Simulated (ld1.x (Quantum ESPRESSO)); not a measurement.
# Ce: a TM potential and its near relatives

One potential is built and tested. Then a few of its settings are changed, to learn what that costs or gains.

The numbers are computed with ld1.x (Quantum ESPRESSO) 7.5 (LDA (PZ), scalar-relativistic, spin-unpolarised reference atom).

### Step 1. The atom and the settings

Typed settings, in words:

- element: cerium (Ce, Z = 58)
- type: norm-conserving Troullier–Martins (Kleinman–Bylander form)
- frozen core: [Kr] 4d10
- valence charge: 12
- reference configuration: 4f0 5s2 5p6 5d2 6s2 6p0
- partial waves: 5p (bound): rc 1.65 bohr; 5d (bound): rc 2.54 bohr; 4f (bound, empty): rc 1.10 bohr; 5s (bound): rc 1.95 bohr
- occupied shells without a wave: 6s
- local potential: the s channel
- core correction: not asked for

The nodes and maxima of the atom's own shells, from an earlier all-electron run, set the scale for the radii.

All-electron outer shells of the reference configuration (LDA (PZ), scalar-relativistic, ld1.x):

```
shell  level (eV)  outermost node (bohr)  outermost maximum (bohr)
   4p     -218.78                   0.33                      0.62
   4d     -118.12                   0.31                      0.65
   5s      -44.05                   0.75                      1.35
   5p      -25.88                   0.80                      1.51
   4f      -11.71                      –                      0.69
   5d       -4.19                   0.91                      2.04
   6s       -4.15                   1.77                      3.54
   6p       -1.47                   2.08                      4.66
```

### Step 2. The first potential

Ce.in reads:

```
 &input
   title='Ce', zed=58., rel=1, dft='PZ', iswitch=3,
   config='[Xe] 4f0 5d2 6s2 6p0',
   nld=4, rlderiv=2.75, eminld=-5.0, emaxld=5.0, deld=0.02
 /
 &inputp
   pseudotype=2, tm=.true., lloc=0,
   nlcc=.false.,
   file_pseudopw='Ce.UPF', file_wfcaegen='ae.wfc', file_wfcncgen='nc.wfc', file_beta='beta', file_chi='chi'
 /
4
5P  2  1   6.00   0.00  1.65  1.65  0.0
5D  3  2   2.00   0.00  2.54  2.54  0.0
4F  4  3   0.00   0.00  1.10  1.10  0.0
5S  1  0   2.00   0.00  1.95  1.95  0.0
 &test
   configts(1)='4f0 5s2 5p6 5d2 6s2 6p0'
 /
```

Command:

```
$ ld1.x < Ce.in > Ce.out
```

The output, Ce.out (without the banner and most projector matrices):

```text
     Program LD1 v.7.5
     --------------------------- All-electron run ----------------------------

     Ce
     scalar relativistic calculation

     atomic number is 58.00
     dft =PZ   lsd =0 sic =0 latt =0  beta=0.20 tr2=1.0E-14
     Exchange-correlation= PZ
                           (   1   1   0   0   0   0   0)
     mesh =1255 r(mesh) = 100.94310 a.u. xmin = -7.00 dx = 0.01250
     1 Ry =  13.60569312 eV, c = 137.03599908

     n l     nl                  e(Ry)          e(Ha)          e(eV)
     1 0     1S 1( 2.00)     -2957.3804     -1478.6902    -40237.2107
     2 0     2S 1( 2.00)      -474.1070      -237.0535     -6450.5546
     2 1     2P 1( 6.00)      -424.8732      -212.4366     -5780.6948
     3 0     3S 1( 2.00)      -102.6182       -51.3091     -1396.1911
     3 1     3P 1( 6.00)       -86.9595       -43.4797     -1183.1443
     4 0     4S 1( 2.00)       -21.2136       -10.6068      -288.6261
     4 1     4P 1( 6.00)       -16.0797        -8.0399      -218.7755
     3 2     3D 1(10.00)       -64.6518       -32.3259      -879.6330
     5 0     5S 1( 2.00)        -3.2378        -1.6189       -44.0521
     5 1     5P 1( 6.00)        -1.9019        -0.9510       -25.8767
     4 2     4D 1(10.00)        -8.6815        -4.3407      -118.1173
     4 3     4F 1( 0.00)        -0.8605        -0.4302       -11.7072
     5 2     5D 1( 2.00)        -0.3078        -0.1539        -4.1879
     6 0     6S 1( 2.00)        -0.3049        -0.1524        -4.1478
     6 1     6P 1( 0.00)        -0.1084        -0.0542        -1.4744

     final scf error:  5.5E-15 reached in  34 iterations

     Etot =  -17707.412549 Ry,   -8853.706274 Ha, -240921.621141 eV

     Ekin =   18764.730278 Ry,    9382.365139 Ha,  255307.161697 eV
     Encl =  -42876.699445 Ry,  -21438.349723 Ha, -583367.214779 eV
     Eh   =    6808.966020 Ry,    3404.483010 Ha,   92640.702148 eV
     Exc  =    -404.409401 Ry,    -202.204701 Ha,   -5502.270208 eV

     normalization and overlap integrals

     s(1S/1S) =  1.000000  <r> =   0.0246  <r2> =    0.0008  r(max) =   0.0158
     s(2S/2S) =  1.000000  <r> =   0.1053  <r2> =    0.0131  r(max) =   0.0887
     s(2P/2P) =  1.000000  <r> =   0.0924  <r2> =    0.0104  r(max) =   0.0717
     s(3S/3S) =  1.000000  <r> =   0.2791  <r2> =    0.0890  r(max) =   0.2565
     s(3P/3P) =  1.000000  <r> =   0.2770  <r2> =    0.0889  r(max) =   0.2502
     s(4S/4S) =  1.000000  <r> =   0.6359  <r2> =    0.4562  r(max) =   0.5928
     s(4P/4P) =  1.000000  <r> =   0.6725  <r2> =    0.5140  r(max) =   0.6154
     s(3D/3D) =  1.000000  <r> =   0.2538  <r2> =    0.0759  r(max) =   0.2049
     s(5S/5S) =  1.000000  <r> =   1.4831  <r2> =    2.4700  r(max) =   1.3526
     s(5P/5P) =  1.000000  <r> =   1.7071  <r2> =    3.3005  r(max) =   1.5137
     s(4D/4D) =  1.000000  <r> =   0.7383  <r2> =    0.6313  r(max) =   0.6470
     s(4F/4F) =  1.000000  <r> =   0.9980  <r2> =    1.2682  r(max) =   0.6887
     s(5D/5D) =  1.000000  <r> =   2.6759  <r2> =    8.5479  r(max) =   2.0433
     s(6S/6S) =  1.000000  <r> =   4.1306  <r2> =   19.3159  r(max) =   3.5415
     s(6P/6P) =  1.000000  <r> =   5.5871  <r2> =   35.7550  r(max) =   4.6625

     ------------------------ End of All-electron run ------------------------

     --------------------- Generating NC pseudopotential ---------------------

      Generating local pot.: lloc=0, matching radius rcloc =   1.9500

      Wfc   5P  rcut= 1.632  Using Troullier-Martins method

      Wfc   5D  rcut= 2.559  Using Troullier-Martins method

      Wfc   4F  rcut= 1.094  Using Troullier-Martins method

     ------------------- End of pseudopotential generation -------------------

     [... the all-electron block is printed once more ...]


     Computing logarithmic derivative in   2.74101
     Computing logarithmic derivative in   2.74101
     Computing the partial wave expansion
       no projector for channel:   0
     R is outside the sphere for l=    1 j= 0.00
     R is outside the sphere for l=    2 j= 0.00
     R is outside the sphere for l=    3 j= 0.00

     ---------------------- Testing the pseudopotential ----------------------

     Ce
     scalar relativistic calculation

     atomic number is 58.00   valence charge is 12.00
     dft =PZ   lsd =0 sic =0 latt =0  beta=0.20 tr2=1.0E-14
     mesh =1255 r(mesh) = 100.94310 xmin = -7.00 dx = 0.01250

     n l     nl             e AE (Ry)        e PS (Ry)    De AE-PS (Ry)
     4 3     4F   1( 0.00)       -0.86046       -0.86038       -0.00008
     1 0     5S   1( 2.00)       -3.23777       -3.23778        0.00001
     2 1     5P   1( 6.00)       -1.90190       -1.90192        0.00002
     3 2     5D   1( 2.00)       -0.30780       -0.30780        0.00000
     2 0     6S   1( 2.00)       -0.30486       -0.32596        0.02110  !
     3 1     6P   1( 0.00)       -0.10836       -0.10958        0.00122

     eps = 9.2E-15  iter = 17

     Etot =  -17707.412549 Ry,   -8853.706274 Ha, -240921.621141 eV
     Etotps =   -77.433181 Ry,     -38.716591 Ha,   -1053.532099 eV

     Ekin =      18.902552 Ry,       9.451276 Ha,     257.182324 eV
     Encl =    -149.609680 Ry,     -74.804840 Ha,   -2035.543397 eV
     Ehrt =      61.144248 Ry,      30.572124 Ha,     831.909869 eV
     Ecxc =      -9.326868 Ry,      -4.663434 Ha,    -126.898502 eV
     Epseu=       1.456567 Ry,       0.728284 Ha,      19.817608 eV

     ---------------------- End of pseudopotential test ----------------------
```

Wall time 2.3 s (1 thread, shared host). This counts the later configuration tests of the new file too.

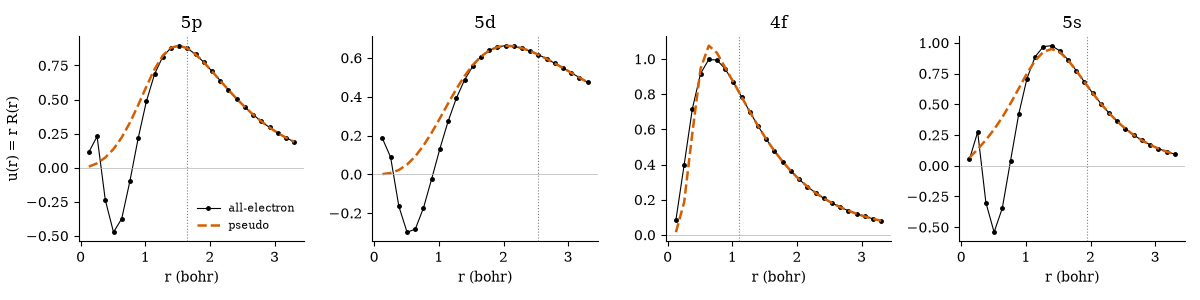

Bound waves of the atom and their pseudo partners (5p, 5d, 4f, 5s), with the matching radii dotted. The curves join 26 sampled radii, too few to resolve the innermost nodes.

(Continued in part 2 of 3.)
